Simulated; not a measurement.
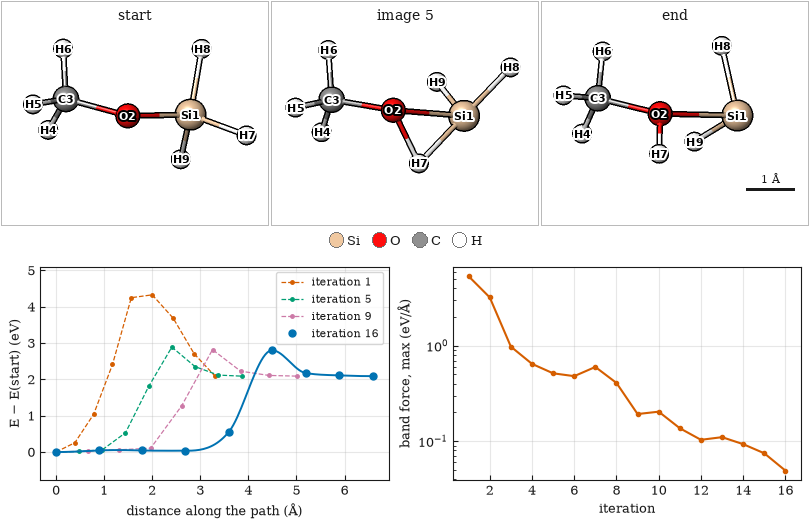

NEB run on CH6OSi. Images are numbered from 0 (start) to 8 (end). The plot follows the band through its iterations. A ball-and-stick model, seen from a free direction.

Method: RKS PBE-D4/def2-SVP. Settings: 7 movable images; climbing image; force threshold 0.05 eV/Å; iteration limit 60; starting path through a guess of the saddle point.

How did the profile develop, and is the result final?

The result is final at these settings. The band converged in 16 iterations. The largest component of the band force went from 5.4 to 0.049 eV/Å. The climbing image converged on the top of the path. Its vibrational analysis gives one imaginary mode (1267i cm⁻¹), as a transition state must have. The first iteration put the highest image at 4.33 eV. The energy climbs by 2.80 eV to image 5 and then falls by 0.71 eV, so the end point sits at +2.09 eV.

Wall times: PBE-D4/def2-SVP vibrational analysis, 62 s; PBE-D4/def2-SVP path search (9 atoms), 3.8 min. They ran on one thread of Arm Neoverse V1. This isn't a like-for-like benchmark. The hosts were shared with other jobs. The program was a development build.
